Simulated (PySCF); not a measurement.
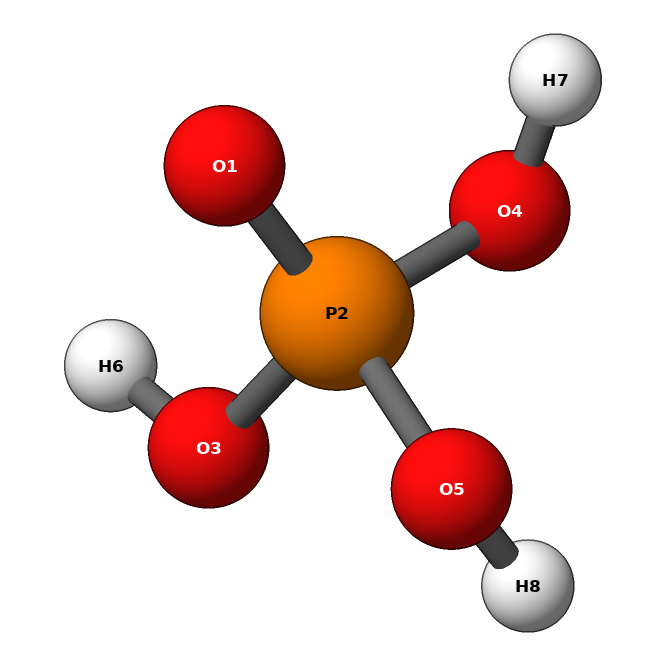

The computed structure is the end point of a PBE0-D3(BJ)/def2-TZVP optimisation. No frequency run is at hand to confirm it as a minimum. Method: GIAO PBE0/pcSseg-2 NMR shielding, non-relativistic, gas phase (PySCF 2.14.0). Principal shieldings σ11 ≤ σ22 ≤ σ33, span Ω = σ33 − σ11, skew κ = 3(σiso − σ22)/Ω.

Give the shielding tensors of the P atoms.

```json
{"atom": "P2", "σ11": "227.7", "σ22": "242.1", "σ33": "462.5", "σiso": "310.8", "Ω": "234.8", "κ": "0.88"}
```

Shieldings and span in ppm.

The PBE0/pcSseg-2 NMR shielding run behind this (8 atoms in its input) needed 16 s on one thread of Intel Xeon at 2.3 GHz, with a peak memory of 1.3 GiB. The host was shared with other jobs, which can slow a run.
